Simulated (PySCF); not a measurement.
# C4H5ClGe: a tour of settings, part 2 of 2

PySCF 2.14.0. Atoms count from 0.

### Step 4. Indirect couplings: BP86/def2-SVPD in cyclohexane

Job settings and geometry (Å):

```
{"job": {"kind": "j", "xc": "BP86", "basis": "def2-SVPD", "solvent": "cyclohexane", "scf": {"conv": 1e-08}}, "charge": 0, "multiplicity": 1}
Cl    -1.902792    -2.043284    -1.351796
Ge    -1.008331    -0.980213     0.235877
C     -0.959294     0.968431    -0.050379
C      0.319082     1.337532    -0.160228
C      1.349477     0.304464    -0.048406
C      0.959858    -0.955801     0.157446
H     -1.647610    -1.480367     1.523065
H     -1.776265     1.665376    -0.119271
H      0.632981     2.358874    -0.327392
H      2.385621     0.601318    -0.136648
H      1.652696    -1.773660     0.251769
```

With the program's defaults for keys left out, this is: BP86/def2-SVPD indirect spin-spin coupling, non-relativistic, IEF-PCM cyclohexane.

The program printed:

```text
final grid: 96480 points
cycle   1  E = -2692.3273807824  dE =  5.538e-02  |g| = 7.538e-01  |ddm| = 6.868e+00
cycle   2  E = -2692.1529331980  dE =  1.744e-01  |g| = 1.166e+00  |ddm| = 3.113e+00
cycle   3  E = -2692.4311981936  dE = -2.783e-01  |g| = 8.479e-02  |ddm| = 2.166e+00
cycle   4  E = -2692.4331346935  dE = -1.936e-03  |g| = 4.750e-02  |ddm| = 3.390e-01
cycle   5  E = -2692.4336071866  dE = -4.725e-04  |g| = 2.459e-02  |ddm| = 1.157e-01
cycle   6  E = -2692.4337649572  dE = -1.578e-04  |g| = 5.646e-03  |ddm| = 4.176e-02
cycle   7  E = -2692.4337737828  dE = -8.826e-06  |g| = 1.352e-03  |ddm| = 1.253e-02
cycle   8  E = -2692.4337743181  dE = -5.353e-07  |g| = 1.767e-04  |ddm| = 3.060e-03
cycle   9  E = -2692.4337743266  dE = -8.553e-09  |g| = 6.279e-05  |ddm| = 5.927e-04
converged SCF energy = -2692.4337743266

Indirect spin-spin couplings (Hz)
  i      j    bonds     total        FC       PSO       DSO        SD
  2 C    3 C    1    160.052   168.139    -8.365     0.278         -
  2 C    4 C    2     -2.377    -2.657     0.246     0.034         -
  2 C    5 C    2     25.208    25.141     0.052     0.015         -
  2 C    6 H    2     14.945    15.657    -0.012    -0.700         -
  2 C    7 H    1    207.827   206.994    -0.320     1.153         -
  2 C    8 H    2     -1.157     0.258    -1.105    -0.310         -
  2 C    9 H    3      7.177     7.330     0.276    -0.428         -
  2 C   10 H    3      3.157     3.196     0.480    -0.519         -
  3 C    4 C    1    109.481   111.046    -1.845     0.280         -
  3 C    5 C    2     -2.377    -2.657     0.246     0.034         -
  3 C    6 H    3      5.419     6.012     0.087    -0.679         -
  3 C    7 H    2     -1.915    -0.287    -1.315    -0.313         -
  3 C    8 H    1    196.249   195.311    -0.047     0.985         -
  3 C    9 H    2      3.701     4.068    -0.205    -0.162         -
  3 C   10 H    3     14.786    14.951     0.281    -0.446         -
  4 C    5 C    1    160.043   168.131    -8.365     0.278         -
  4 C    6 H    3      5.417     6.008     0.087    -0.679         -
  4 C    7 H    3     14.793    14.959     0.280    -0.446         -
  4 C    8 H    2      3.683     4.050    -0.206    -0.161         -
  4 C    9 H    1    196.250   195.312    -0.047     0.985         -
  4 C   10 H    2     -1.903    -0.276    -1.314    -0.313         -
  5 C    6 H    2     14.938    15.649    -0.012    -0.699         -
  5 C    7 H    3      3.156     3.195     0.479    -0.519         -
  5 C    8 H    3      7.179     7.331     0.276    -0.428         -
  5 C    9 H    2     -1.170     0.245    -1.106    -0.310         -
  5 C   10 H    1    207.812   206.978    -0.320     1.154         -
  6 H    7 H    3     -1.533    -0.478     0.509    -1.564         -
  6 H    8 H    4      0.871     2.182     0.857    -2.168         -
  6 H    9 H    4      0.866     2.176     0.856    -2.167         -
  6 H   10 H    3     -1.531    -0.480     0.508    -1.559         -
  7 H    8 H    3      7.354     7.436     0.355    -0.437         -
  7 H    9 H    4     -0.229     0.288     1.283    -1.800         -
  8 H    9 H    3      3.819     3.615     0.322    -0.118         -
  8 H   10 H    4     -0.230     0.287     1.283    -1.800         -
  9 H   10 H    3      7.354     7.436     0.355    -0.437         -
```

Wall time 23 s (1 thread of Arm Neoverse N1, shared host); peak memory 0.8 GiB.

This basis has no tight s functions, so the Fermi-contact terms are rough.

A choice of the couplings up to four bonds, sorted by the number of bonds, with means over like pairs; isotopes 13C, 1H:

| pair | bonds | J (Hz) | Fermi contact (Hz) | dihedral (°) |
| --- | --- | --- | --- | --- |
| C2–H7 | 1 | 207.8 | 207.0 | – |
| C3–H8 | 1 | 196.2 | 195.3 | – |
| C2–C3 | 1 | 160.0 | 168.1 | – |
| C3–C4 | 1 | 109.5 | 111.0 | – |
| C2–C5 | 2 | 25.2 | 25.1 | – |
| C2–H6 | 2 | 14.9 | 15.7 | – |
| C3–H9 | 2 | 3.7 | 4.1 | – |
| C2–C4 | 2 | -2.4 | -2.7 | – |
| C3–H7 | 2 | -1.9 | -0.3 | – |
| C2–H8 | 2 | -1.2 | 0.3 | – |
| C3–H10 | 3 | 14.8 | 15.0 | -180 |
| H7–H8 | 3 | 7.4 | 7.4 | 0 |
| C2–H9 | 3 | 7.2 | 7.3 | -180 |
| C3–H6 | 3 | 5.4 | 6.0 | 120 |
| H8–H9 | 3 | 3.8 | 3.6 | 0 |
| C2–H10 | 3 | 3.2 | 3.2 | 180 |
| H6–H7 | 3 | -1.5 | -0.5 | -60 |

The spin-dipole term was not solved, so all couplings lack that part.

The response was solved for the nuclei of C, H alone, so couplings that need other nuclei can be missing.

Quadrupole couplings from the field gradients of the same density:

| atom | isotope | eQq/h (MHz) | η |
| --- | --- | --- | --- |
| Ge1 | 73Ge | -52.6 | 0.77 |
| Cl0 | 35Cl | -41.8 | 0.05 |

Shifts (PBE0/pcSseg-1, unscaled) and these couplings together give the proton spectrum at 500 MHz below. Couplings to quadrupolar nuclei are left out.

1H NMR δ 7.17 (d, J = 7.4 Hz, 2H), 6.33 (dd, J = 7.4, 1.5 Hz, 2H), 6.10 (t, J = 1.5 Hz, 1H). The letters are first-order; like nuclei with unlike couplings give more lines.

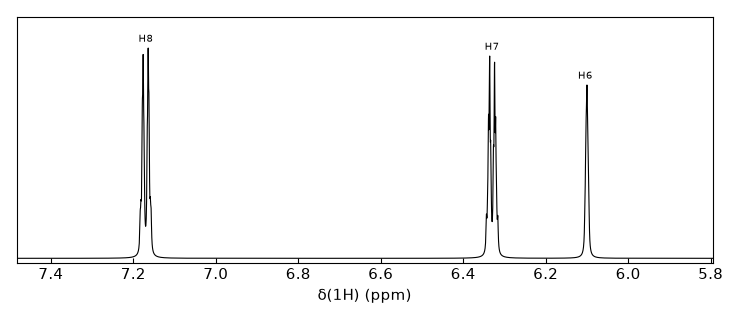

Simulated proton spectrum at 500 MHz, by exact diagonalisation of each spin system; lines 1.2 Hz wide, exchangeable protons uncoupled.

### Step 5. Ultraviolet spectrum: KT3/def2-SVPD

Same as in step 4 but for these lines:

```diff
@@ -1,2 +1,2 @@
-{"job": {"kind": "j", "xc": "BP86", "basis": "def2-SVPD", "solvent": "cyclohexane", "scf": {"conv": 1e-08}}, "charge": 0, "multiplicity": 1}
+{"job": {"kind": "uv", "xc": "KT3", "basis": "def2-SVPD", "nstates": 3, "ntriplets": 2, "tda": true, "grid": 1, "scf": {"aux": "def2-qzvpp-jkfit"}}, "charge": 0, "multiplicity": 1}
 Cl    -1.902792    -2.043284    -1.351796
```

Method: TDA KT3/def2-SVPD, vertical, gas phase, core orbitals frozen in the response.

The program printed:

```text
final grid: 46816 points
cycle   1  E = -2705.6983545527  dE =  5.290e-02  |g| = 5.303e-01  |ddm| = 6.568e+00
cycle   2  E = -2705.5774279784  dE =  1.209e-01  |g| = 8.410e-01  |ddm| = 2.543e+00
cycle   3  E = -2705.7807016084  dE = -2.033e-01  |g| = 8.479e-02  |ddm| = 1.669e+00
cycle   4  E = -2705.7822013380  dE = -1.500e-03  |g| = 4.601e-02  |ddm| = 3.221e-01
cycle   5  E = -2705.7826880056  dE = -4.867e-04  |g| = 2.282e-02  |ddm| = 1.192e-01
cycle   6  E = -2705.7828235269  dE = -1.355e-04  |g| = 4.955e-03  |ddm| = 4.914e-02
cycle   7  E = -2705.7828310143  dE = -7.487e-06  |g| = 1.221e-03  |ddm| = 1.056e-02
cycle   8  E = -2705.7828314171  dE = -4.029e-07  |g| = 2.247e-04  |ddm| = 3.168e-03
cycle   9  E = -2705.7828314294  dE = -1.228e-08  |g| = 7.237e-05  |ddm| = 9.246e-04
cycle  10  E = -2705.7828314303  dE = -9.031e-10  |g| = 3.981e-05  |ddm| = 1.784e-04
cycle  11  E = -2705.7828314305  dE = -1.792e-10  |g| = 3.202e-05  |ddm| = 1.004e-04
cycle  12  E = -2705.7828314308  dE = -3.229e-10  |g| = 1.717e-06  |ddm| = 5.039e-05
converged SCF energy = -2705.7828314308

Static polarisability (au): isotropic 86.305, principal 67.751 83.570 107.595

Singlet excitations
state   eV       nm        f      main configurations
  1   4.0934    302.9   0.03709   H->L 0.84
  2   4.5927    270.0   0.01194   H-1->L 0.93
  3   4.8036    258.1   0.00191   H-2->L 0.99

Triplet excitations (Tamm-Dancoff, eV): 2.5388 4.2191
```

Wall time 30 s (1 thread of Arm Neoverse N1, shared host); peak memory 0.65 GiB.

This run: HOMO -6.01 eV, LUMO -2.80 eV; lowest singlet 4.09 eV.

### Step 6. J couplings: KT2/pcX-1

Same as in step 5 but for these lines:

```diff
@@ -1,2 +1,2 @@
-{"job": {"kind": "uv", "xc": "KT3", "basis": "def2-SVPD", "nstates": 3, "ntriplets": 2, "tda": true, "grid": 1, "scf": {"aux": "def2-qzvpp-jkfit"}}, "charge": 0, "multiplicity": 1}
+{"job": {"kind": "j", "xc": "KT2", "basis": "pcX-1", "scf": {"conv": 0.001, "max_cycle": 90}}, "charge": 0, "multiplicity": 1}
 Cl    -1.902792    -2.043284    -1.351796
```

Method: KT2/pcX-1.

The program printed:

```text
KeyError: 'Element ge (Z=32) not found in basis pcX-1 version 1'
```

Wall time 0.02 s (1 thread of Arm Neoverse N1, shared host).

**What went wrong.** The basis pcX-1 has no functions for an element of the molecule, so the input was refused before any integral. Cure: choose a basis that covers all elements.

### Step 7. Side by side: electronic excitations

Excitations and ground-state properties, with basis size and wall time:

| run | lowest singlet (eV) | brightest (eV) | f | gap (eV) | α (Å³) | μ (D) | functions | time |
| --- | --- | --- | --- | --- | --- | --- | --- | --- |
| PBE0/def2-SVPD | 4.16 | 4.16 | 0.036 | 5.11 | 12.54 | 2.13 | 185 | 44 s |
| KT3/def2-SVPD | 4.09 | 4.09 | 0.037 | 3.21 | 12.79 | 2.05 | 185 | 30 s |

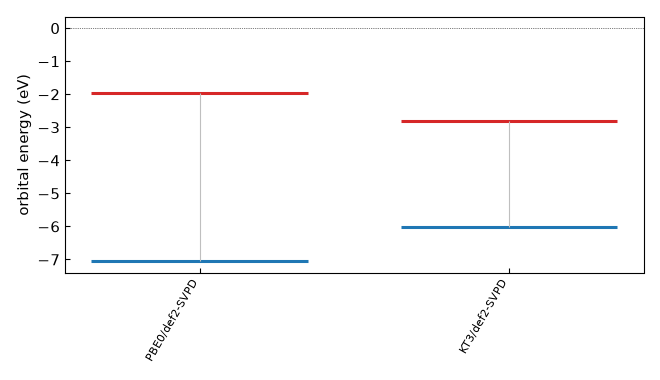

HOMO (blue) and LUMO (red) run by run.

### Step 8. Summary of results

The summary covers parts 1 to 2.

| quantity | value |
| --- | --- |
| 13C shifts against TMS (PBE0/pcSseg-1, means over atoms taken as alike) | 152.0, 136.6 ppm |
| 1H shifts against TMS (PBE0/pcSseg-1, means over atoms taken as alike) | 7.17, 6.33, 6.10 ppm |
| 35Cl shifts against HCl (PBE0/pcSseg-1) | -73 ppm |
| 73Ge shifts against GeMe4 (PBE0/pcSseg-1) | 1 ppm |
| potential on the surface of density 0.002 e/bohr³, 1st and 99th percentile | -0.70 V and 1.06 V |
| lowest singlet (PBE0/def2-SVPD) | 4.16 eV (298 nm), f = 0.036 |
| lowest triplet | 2.56 eV |
| largest coupling of the table (BP86/def2-SVPD) | 1J(C,H) C2–H7, 207.8 Hz (mean over like pairs) |
| range of the lowest singlet | 4.09 to 4.16 eV |
| property runs in this session | 5, of which 1 failed and 0 gave unsound results |

In words: Single values in the summary come from the first sound run of each kind (PBE0/pcSseg-1; PBE0/def2-SVPD; BP86/def2-SVPD), which need not be the best level. At PBE0/pcSseg-1, counted by nearest atom on the grid, the HOMO lies on C2, C5 about 28 % each; C3, C4 about 15 % each, the LUMO on C2, C5 about 19 % each; C3, C4 about 14 % each. The first singlet state (HOMO→LUMO 0.97) lies at 4.16 eV and is weak. The lowest triplet lies 1.61 eV below the lowest singlet (triplets in Tamm-Dancoff, singlets in full TDDFT). In the run at BP86/def2-SVPD, the largest coupling of the table is C2–H7 (mean over like pairs), 207.8 Hz, of which the Fermi-contact term gives 207.0 Hz. Couplings across rotatable bonds belong to this one conformer; where others are populated, the observed values are averages. The lowest singlet runs from 4.09 eV (KT3/def2-SVPD) to 4.16 eV (PBE0/def2-SVPD), while the orbital gap spans 3.21 to 5.11 eV: the excitation energy moves far less from run to run than the orbital gap does. Some runs use the Tamm-Dancoff approximation and others full TDDFT, which shifts states apart from functional and basis. The lowest state need not be the same one in every run. The runs solved for a few states only, so the brightest column depends on that window. Spin-orbit coupling is left out, which matters for shieldings and couplings at and beside the heavy atoms. Couplings from bases without tight functions are rough.
